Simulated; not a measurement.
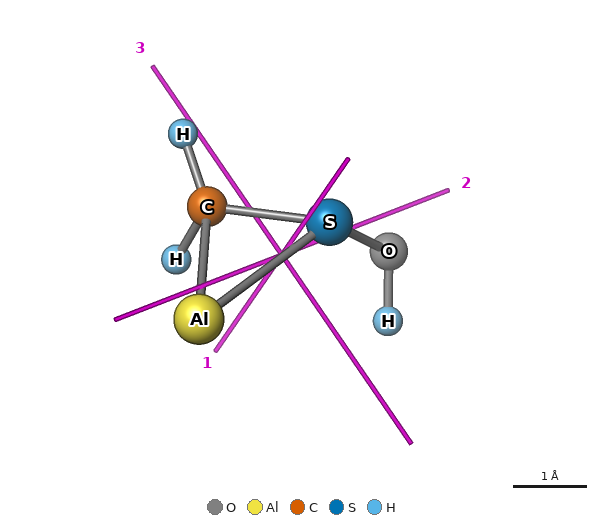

The three principal axes of inertia are drawn and numbered. Depth is shown by fading: the farther an atom, the more it takes the colour of the background. Computed geometry: PBE0-D4/def2-TZVP optimisation. No frequency run is at hand to confirm it as a minimum. Masses are those of the most abundant isotopes; constants are for the rigid equilibrium geometry.

### Which line is the a axis (least moment of inertia), which b and which c?

a is line 2, b is line 3, c is line 1; the moments are 44.9, 177, 192 u Å².

### Classify the rotor and give the rotational constants (GHz).

An asymmetric top (C1): A = 11.3, B = 2.85, C = 2.63 GHz. Ray's parameter κ is −0.95, close to the prolate limit.

Timing: the PBE0-D4/def2-TZVP run behind this (7 atoms in its input) took 14 s of wall time on 2 threads of Intel Xeon 6975P-C. The host was shared, so the time is rough. The program was a development build.
